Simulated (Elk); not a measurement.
# Ir: single-point calculation

The run: single-point calculation of Ir (slab, 6 atoms in the cell). Method and program: DFT, PBE, all-electron APW+lo, core hole, Dirac cores, scalar-relativistic bands, no spin polarisation (Elk 11.2.3 (patched build)).

The run did not end well. It belongs to a series of runs on one base structure; here: hole of 1 electron in 4f of the middle layer.

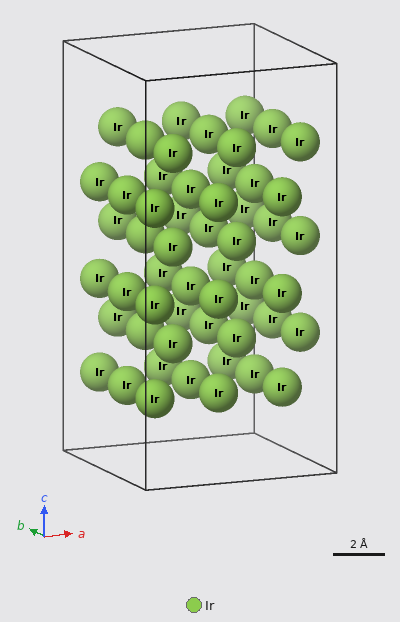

**Figure 1.** The structure (spheres-only view of the 3 × 3 repeat of the cell, with the vacuum cut short, seen slightly off an axis). An atom can appear more than once, as a periodic image.

### Input (elk.in)
```
tasks
  0

xctype
  20

rgkmax
  7.0

gmaxvr
  12.0

lmaxapw
  8

lmaxo
  6

lmaxi
  3

nrmtscf
  1.5

nempty
  6

epspot
  1e-06

epsengy
  1e-05

maxscl
  120

lradstp
  4

swidth
  0.00184

tshift
  .false.

sppath
  './'

avec
  5.17324527776 0.00000000000 0.00000000000
  0.00000000000 5.17324527776 0.00000000000
  0.00000000000 0.00000000000 42.85653186255

atoms
  2
  'Ir.in'
  5
  0.250000000000 0.250000000000 0.290374223509   0.000 0.000 0.000
  0.750000000000 0.750000000000 0.371159016860   0.000 0.000 0.000
  0.750000000000 0.750000000000 0.542953814944   0.000 0.000 0.000
  0.250000000000 0.250000000000 0.628840982890   0.000 0.000 0.000
  0.750000000000 0.750000000000 0.709625776815   0.000 0.000 0.000
  'Ir_h1.in'
  1
  0.250000000000 0.250000000000 0.457046184982   0.000 0.000 0.000

ngridk
  12 12 1
```

Hardware: 2 threads of Arm Neoverse V1, 24 GiB of memory available, shared host.

Run as:
```bash
OMP_NUM_THREADS=2 elk
```

### Standard output
```
┌─────────────────────────────────┐
│ Elk code version 11.2.3 started │
└─────────────────────────────────┘

Info(readinput): the functional depends on the density's gradient
 twice the muffin-tin radial points are taken where nrmtscf is not given

┌──────────────────┐
│ Current task : 0 │
└──────────────────┘

Warning(gndstate): failed to reach self-consistency after 120 loops

Warning(gndstate): the lowest level lies among the core levels :   -1.950509125      -1.749642412
 is it the species file's wish, or a core state in the basis a second time?

Warning(gndstate): core states of species 1 leak from the muffin-tin :   0.2992577005E-02

Warning(gndstate): core states of species 2 leak from the muffin-tin :   0.1825992664E-02

┌──────────────────┐
│ Elk code stopped │
└──────────────────┘
```

### INFO.OUT (set-up, first and last loops)
```
┌─────────────────────────┐
│ Elk code version 11.2.3 │
└─────────────────────────┘

All units are atomic (Hartree, Bohr, etc.)

┌─────────────────────────────────────────────────┐
│ Ground-state run starting from atomic densities │
└─────────────────────────────────────────────────┘

Lattice vectors :
   5.173245278       0.000000000       0.000000000
   0.000000000       5.173245278       0.000000000
   0.000000000       0.000000000       42.85653186

Reciprocal lattice vectors :
   1.214553915       0.000000000       0.000000000
   0.000000000       1.214553915       0.000000000
   0.000000000       0.000000000      0.1466097473

Unit cell volume      :    1146.946507
Brillouin zone volume :   0.2162700805

Muffin-tin inner radius fraction :   0.1000000000E-01

Nuclei treated as point charges

Species : 1 (Ir)
 parameters loaded from : Ir.in
 name : iridium
 nuclear charge    :   -77.00000000
 electronic charge :    77.00000000
 atomic mass :    350390.1562
 muffin-tin radius :    2.410000000
 number of radial points in muffin-tin :   1049
 inner part over the whole radius :   0.9858318977E-02
 number on inner part of muffin-tin    :    757
 approximate nuclear radius :   0.1024342351E-03
 number of mesh points to nuclear radius :    413
 atomic positions (lattice), magnetic fields (Cartesian) :
  1 :   0.25000000  0.25000000  0.29037422    0.00000000  0.00000000  0.00000000
  2 :   0.75000000  0.75000000  0.37115902    0.00000000  0.00000000  0.00000000
  3 :   0.75000000  0.75000000  0.54295381    0.00000000  0.00000000  0.00000000
  4 :   0.25000000  0.25000000  0.62884098    0.00000000  0.00000000  0.00000000
  5 :   0.75000000  0.75000000  0.70962578    0.00000000  0.00000000  0.00000000

Species : 2 (Ir_h1)
 parameters loaded from : Ir_h1.in
 name : iridium
 nuclear charge    :   -77.00000000
 electronic charge :    77.00000000
 atomic mass :    350390.1562
 muffin-tin radius :    2.410000000
 number of radial points in muffin-tin :   1049
 inner part over the whole radius :   0.9858318977E-02
 number on inner part of muffin-tin    :    757
 approximate nuclear radius :   0.1024342351E-03
 number of mesh points to nuclear radius :    413
 atomic positions (lattice), magnetic fields (Cartesian) :
  1 :   0.25000000  0.25000000  0.45704618    0.00000000  0.00000000  0.00000000

Total number of atoms per unit cell :    6
Total muffin-tin volume :    351.7960731
 ratio of muffin-tin to unit cell volume :   0.3067240460

Spin treatment :
 spin-unpolarised

Number of Bravais lattice symmetries :   16
Number of crystal symmetries         :    8
Crystal has no inversion symmetry
Complex Hermitian eigensolver will be used

k-point grid :     12    12     1
k-point offset :    0.000000000       0.000000000       0.000000000
k-point set is reduced with full crystal symmetry group
Total number of k-points :       28

Muffin-tin radius times maximum |G+k| :    7.000000000
 using average radius
Maximum |G+k| for APW functions       :    2.904564315
Maximum (1/2)|G+k|²                   :    4.218246931
Maximum |G| for potential and density :    12.00000000
Constant for pseudocharge density :    7
 order of it for each species :   14  14
 order of it for pair densities of each species (exact exchange by exxq0 0: 14) :   10  10
Radial integration step length :    4

G-vector grid sizes :     20    20   168
Number of G-vectors :    33359

Maximum angular momentum used for
 APW functions            :    8
 outer part of muffin-tin :    6
 inner part of muffin-tin :    3

Total nuclear charge    :   -462.0000000
Total core charge       :    371.0000000
Total valence charge    :    91.00000000
Total excess charge     :    0.000000000
Total electronic charge :    462.0000000

Effective Wigner radius, rₛ :   0.8399837016

Number of empty states         :     36
Total number of valence states :     82
Total number of core states    :    372

Third-order local-orbitals added for an l without core states : T
Total number of local-orbitals :    144

Exchange-correlation functional :     20     0     0
 Perdew-Burke-Ernzerhof, Phys. Rev. Lett. 77, 3865 (1996)
 gradient requirement :    1
 generalised gradient approximation (GGA)

Smearing type :    3
 Fermi-Dirac
Smearing width :   0.1840000000E-02
Effective electronic temperature (K) :    581.0260456

Mixing type :    3
 Broyden mixing, J. Phys. A: Math. Gen. 17, L317 (1984)

Kohn-Sham potential initialised from atomic data

┌──────────────────────────────┐
│ Self-consistent loop started │
└──────────────────────────────┘

┌─────────────────┐
│ Loop number : 1 │
└─────────────────┘

Energies :
 Fermi                       :     0.49238610024147E-01
 sum of occupied eigenvalues :     -65938.124577171
 electron kinetic            :      122103.16939713
 core electron kinetic       :      121250.98502307
 Coulomb                     :     -227158.69970587
 Coulomb potential           :     -185297.56506698
 nuclear-nuclear             :      33667.185190239
 electron-nuclear            :     -336503.26956474
 Hartree                     :      75677.384668627
 Madelung                    :     -134509.91717238
 xc potential                :     -2743.7289073204
 exchange                    :     -2064.7572702252
 correlation                 :     -28.398632197035
 electron entropic           :    -0.21369344909279E-02
 total energy                :     -107148.68834810

Density of states at Fermi energy :    194.2061458
 (states/Hartree/unit cell)

Estimated indirect band gap :   0.5216260071E-03
 from k-point 5 to k-point 21
Estimated direct band gap   :   0.1831514140E-02
 at k-point 9

Charges :
 core                        :    371.0000000
 valence                     :    91.00000000
 interstitial                :    12.11432531
 muffin-tins (core leakage)
  species : 1 (Ir)
   atom 1                    :    74.95273577     (  0.2999295483E-02)
   atom 2                    :    74.94671033     (  0.3095435311E-02)
   atom 3                    :    74.97894334     (  0.3068878529E-02)
   atom 4                    :    74.86831003     (  0.3102776658E-02)
   atom 5                    :    75.02170735     (  0.2999462924E-02)
  species : 2 (Ir_h1)
   atom 1                    :    75.11726787     (  0.2085327406E-02)
 total in muffin-tins        :    449.8856747
 total calculated charge     :    461.9862639
 total charge                :    462.0000000
 error                       :   0.1373610212E-01

┌─────────────────┐
│ Loop number : 2 │
└─────────────────┘

Energies :
 Fermi                       :     0.50209193849421E-01
 sum of occupied eigenvalues :     -65938.063566919
 electron kinetic            :      122103.58915518
 core electron kinetic       :      121251.06175845
 Coulomb                     :     -227159.34678163
 Coulomb potential           :     -185295.77404122
 nuclear-nuclear             :      33667.185190239
 electron-nuclear            :     -336506.37054546
 Hartree                     :      75679.838573590
 Madelung                    :     -134511.45976102
 xc potential                :     -2745.8786808721
 exchange                    :     -2064.7879286268
 correlation                 :     -28.398514410551
 electron entropic           :    -0.21466651521021E-02
 total energy                :     -107148.94621616

Density of states at Fermi energy :    195.4013568
 (states/Hartree/unit cell)

Estimated indirect band gap :   0.5309354342E-03
 from k-point 5 to k-point 21
Estimated direct band gap   :   0.1809255966E-02
 at k-point 9

Charges :
 core                        :    371.0000000
 valence                     :    91.00000000
 interstitial                :    12.10255498
 muffin-tins (core leakage)
  species : 1 (Ir)
   atom 1                    :    74.94674513     (  0.2995402618E-02)
   atom 2                    :    74.94880142     (  0.3089038613E-02)
   atom 3                    :    74.98528448     (  0.3063486984E-02)
   atom 4                    :    74.87985858     (  0.3095345804E-02)
   atom 5                    :    75.01615866     (  0.2996206149E-02)
  species : 2 (Ir_h1)
   atom 1                    :    75.12059675     (  0.2082633535E-02)
 total in muffin-tins        :    449.8974450
 total calculated charge     :    461.9862948
 total charge                :    462.0000000
 error                       :   0.1370515491E-01

RMS change in Kohn-Sham potential (target) :   0.1548051954     (  0.1000000000E-05)
Absolute change in total energy (target)   :   0.2578680552     (  0.1000000000E-04)

[... loops left out ...]

┌───────────────────┐
│ Loop number : 119 │
└───────────────────┘

Energies :
 Fermi                       :     0.16052159887037
 sum of occupied eigenvalues :     -65905.169293173
 electron kinetic            :      122105.01302364
 core electron kinetic       :      121238.46931648
 Coulomb                     :     -227162.88402567
 Coulomb potential           :     -185076.67616073
 nuclear-nuclear             :      33667.185190239
 electron-nuclear            :     -336733.70002656
 Hartree                     :      75903.630810645
 Madelung                    :     -134624.54594530
 xc potential                :     -2933.5061560840
 exchange                    :     -2066.4938664920
 correlation                 :     -28.398168260291
 electron entropic           :    -0.18467520463004E-02
 total energy                :     -107152.76488353

Density of states at Fermi energy :    167.4249827
 (states/Hartree/unit cell)

Estimated indirect band gap :   0.7765554622E-03
 from k-point 23 to k-point 27
Estimated direct band gap   :   0.2448309361E-02
 at k-point 7

Charges :
 core                        :    371.0000000
 valence                     :    91.00000000
 interstitial                :    11.25353647
 muffin-tins (core leakage)
  species : 1 (Ir)
   atom 1                    :    74.79368339     (  0.2804625675E-02)
   atom 2                    :    71.26680165     (  0.3186371756E-02)
   atom 3                    :    77.09717113     (  0.2759527208E-02)
   atom 4                    :    75.14451379     (  0.2923975071E-02)
   atom 5                    :    75.86257996     (  0.2778074372E-02)
  species : 2 (Ir_h1)
   atom 1                    :    76.58171359     (  0.1821446686E-02)
 total in muffin-tins        :    450.7464635
 total calculated charge     :    461.9883826
 total charge                :    462.0000000
 error                       :   0.1161741824E-01

RMS change in Kohn-Sham potential (target) :    3.346716590     (  0.1000000000E-05)
Absolute change in total energy (target)   :    18.51322059     (  0.1000000000E-04)

┌───────────────────┐
│ Loop number : 120 │
└───────────────────┘

Reached self-consistent loops maximum

Energies :
 Fermi                       :     0.19763123330104
 sum of occupied eigenvalues :     -65888.296324095
 electron kinetic            :      122170.05851055
 core electron kinetic       :      121295.94233927
 Coulomb                     :     -227148.17148209
 Coulomb potential           :     -185287.82944102
 nuclear-nuclear             :      33667.185190239
 electron-nuclear            :     -336492.39465831
 Hartree                     :      75677.037985975
 Madelung                    :     -134504.25676159
 xc potential                :     -2770.5253936326
 exchange                    :     -2065.8893978328
 correlation                 :     -28.395176713676
 electron entropic           :    -0.23725313028926E-02
 total energy                :     -107072.39991862

Density of states at Fermi energy :    216.6912464
 (states/Hartree/unit cell)

Estimated indirect band gap :   0.3354262198E-03
 from k-point 12 to k-point 16
Estimated direct band gap   :   0.1693788745E-02
 at k-point 12

Charges :
 core                        :    371.0000000
 valence                     :    91.00000000
 interstitial                :    11.73938048
 muffin-tins (core leakage)
  species : 1 (Ir)
   atom 1                    :    75.59684430     (  0.2973816747E-02)
   atom 2                    :    77.11958342     (  0.2869776502E-02)
   atom 3                    :    73.40779148     (  0.2992577005E-02)
   atom 4                    :    72.78893429     (  0.2826332231E-02)
   atom 5                    :    74.37309146     (  0.2911643260E-02)
  species : 2 (Ir_h1)
   atom 1                    :    76.97437457     (  0.1825992664E-02)
 total in muffin-tins        :    450.2606195
 total calculated charge     :    461.9881638
 total charge                :    462.0000000
 error                       :   0.1183622803E-01

┌──────────────────────────────┐
│ Self-consistent loop stopped │
└──────────────────────────────┘

Warning : the lowest level lies among the core levels :   -1.950509125      -1.749642412

Warning : core states of species 1 leak from the muffin-tin :   0.2992577005E-02

Warning : core states of species 2 leak from the muffin-tin :   0.1825992664E-02

Wrote STATE.OUT
```

### File EVALCORE.OUT
```
Species :    1 (Ir), atom :    1
 n =  1, l =  0, k =  1 :   -2793.317478
 n =  2, l =  0, k =  1 :   -487.9111363
 n =  2, l =  1, k =  1 :   -467.3015761
 n =  2, l =  1, k =  2 :   -407.4791285
 n =  3, l =  0, k =  1 :   -113.7763351
 n =  3, l =  1, k =  1 :   -104.5569941
 n =  3, l =  1, k =  2 :   -91.45812603
 n =  3, l =  2, k =  2 :   -76.09226129
 n =  3, l =  2, k =  3 :   -73.26215731
 n =  4, l =  0, k =  1 :   -23.93435310
 n =  4, l =  1, k =  1 :   -20.04632374
 n =  4, l =  1, k =  2 :   -16.94907403
 n =  4, l =  2, k =  2 :   -10.58351531
 n =  4, l =  2, k =  3 :   -10.00876025
 n =  4, l =  3, k =  3 :   -1.914912725
 n =  4, l =  3, k =  4 :   -1.800421077
 n =  5, l =  0, k =  1 :   -3.172734151

Species :    1 (Ir), atom :    2
 n =  1, l =  0, k =  1 :   -2793.493213
 n =  2, l =  0, k =  1 :   -488.0875894
 n =  2, l =  1, k =  1 :   -467.4781125
 n =  2, l =  1, k =  2 :   -407.6556314
 n =  3, l =  0, k =  1 :   -113.9500381
 n =  3, l =  1, k =  1 :   -104.7308831
 n =  3, l =  1, k =  2 :   -91.63172472
 n =  3, l =  2, k =  2 :   -76.26649816
 n =  3, l =  2, k =  3 :   -73.43628899
 n =  4, l =  0, k =  1 :   -24.10417830
 n =  4, l =  1, k =  1 :   -20.21610966
 n =  4, l =  1, k =  2 :   -17.11836787
 n =  4, l =  2, k =  2 :   -10.75269425
 n =  4, l =  2, k =  3 :   -10.17777458
 n =  4, l =  3, k =  3 :   -2.083035143
 n =  4, l =  3, k =  4 :   -1.968412818
 n =  5, l =  0, k =  1 :   -3.332425902

Species :    1 (Ir), atom :    3
 n =  1, l =  0, k =  1 :   -2793.263945
 n =  2, l =  0, k =  1 :   -487.8586117
 n =  2, l =  1, k =  1 :   -467.2489330
 n =  2, l =  1, k =  2 :   -407.4265707
 n =  3, l =  0, k =  1 :   -113.7239710
 n =  3, l =  1, k =  1 :   -104.5045907
 n =  3, l =  1, k =  2 :   -91.40579096
 n =  3, l =  2, k =  2 :   -76.03990262
 n =  3, l =  2, k =  3 :   -73.20980998
 n =  4, l =  0, k =  1 :   -23.88337130
 n =  4, l =  1, k =  1 :   -19.99535165
 n =  4, l =  1, k =  2 :   -16.89825855
 n =  4, l =  2, k =  2 :   -10.53272872
 n =  4, l =  2, k =  3 :   -9.958016844
 n =  4, l =  3, k =  3 :   -1.864117323
 n =  4, l =  3, k =  4 :   -1.749642412
 n =  5, l =  0, k =  1 :   -3.121920691

Species :    1 (Ir), atom :    4
 n =  1, l =  0, k =  1 :   -2793.303023
 n =  2, l =  0, k =  1 :   -487.8964057
 n =  2, l =  1, k =  1 :   -467.2871971
 n =  2, l =  1, k =  2 :   -407.4645446
 n =  3, l =  0, k =  1 :   -113.7562968
 n =  3, l =  1, k =  1 :   -104.5373341
 n =  3, l =  1, k =  2 :   -91.43788267
 n =  3, l =  2, k =  2 :   -76.07316452
 n =  3, l =  2, k =  3 :   -73.24285880
 n =  4, l =  0, k =  1 :   -23.90628721
 n =  4, l =  1, k =  1 :   -20.01816746
 n =  4, l =  1, k =  2 :   -16.91986567
 n =  4, l =  2, k =  2 :   -10.55401949
 n =  4, l =  2, k =  3 :   -9.978913567
 n =  4, l =  3, k =  3 :   -1.883414518
 n =  4, l =  3, k =  4 :   -1.768670625
 n =  5, l =  0, k =  1 :   -3.126035861

Species :    1 (Ir), atom :    5
 n =  1, l =  0, k =  1 :   -2793.291478
 n =  2, l =  0, k =  1 :   -487.8862079
 n =  2, l =  1, k =  1 :   -467.2765229
 n =  2, l =  1, k =  2 :   -407.4541676
 n =  3, l =  0, k =  1 :   -113.7517815
 n =  3, l =  1, k =  1 :   -104.5323792
 n =  3, l =  1, k =  2 :   -91.43362311
 n =  3, l =  2, k =  2 :   -76.06766884
 n =  3, l =  2, k =  3 :   -73.23758760
 n =  4, l =  0, k =  1 :   -23.91218078
 n =  4, l =  1, k =  1 :   -20.02418304
 n =  4, l =  1, k =  2 :   -16.92726020
 n =  4, l =  2, k =  2 :   -10.56178595
 n =  4, l =  2, k =  3 :   -9.987128478
 n =  4, l =  3, k =  3 :   -1.893317642
 n =  4, l =  3, k =  4 :   -1.778865026
 n =  5, l =  0, k =  1 :   -3.151785076

Species :    2 (Ir_h1), atom :    1
 n =  1, l =  0, k =  1 :   -2794.037620
 n =  2, l =  0, k =  1 :   -488.6684570
 n =  2, l =  1, k =  1 :   -468.0495541
 n =  2, l =  1, k =  2 :   -408.2330418
 n =  3, l =  0, k =  1 :   -114.5901548
 n =  3, l =  1, k =  1 :   -105.3680975
 n =  3, l =  1, k =  2 :   -92.27115985
 n =  3, l =  2, k =  2 :   -76.89986727
 n =  3, l =  2, k =  3 :   -74.07106821
 n =  4, l =  0, k =  1 :   -24.66938789
 n =  4, l =  1, k =  1 :   -20.77766746
 n =  4, l =  1, k =  2 :   -17.65855314
 n =  4, l =  2, k =  2 :   -11.28400794
 n =  4, l =  2, k =  3 :   -10.70201900
 n =  4, l =  3, k =  3 :   -2.586386127
 n =  4, l =  3, k =  4 :   -2.467477718
 n =  5, l =  0, k =  1 :   -3.576683584
```

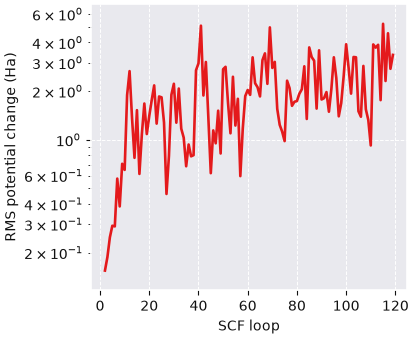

**Figure 2.** Convergence of the self-consistent field: RMS potential change against the SCF loop. The residual ends far above where it began (0.15 at the start, 3 at the end), so the iteration has run away.

### Outcome

- outcome: not converged
- total energy: −107072.399919 hartree
- Fermi energy: 0.197631 hartree
- gap on the k-point mesh: none (states at the Fermi level)
- wall time: 14 min (CPU time 27 min)
- peak memory: 0.16 GiB

The run did not converge. Its last values are not results. Warnings of the run: failed to reach self-consistency after 120 loops; the lowest level lies among the core levels :   -1.950509125      -1.749642412 is it the species file's wish, or a core state in the basis a second time?; core states of species 1 leak from the muffin-tin; core states of species 2 leak from the muffin-tin.
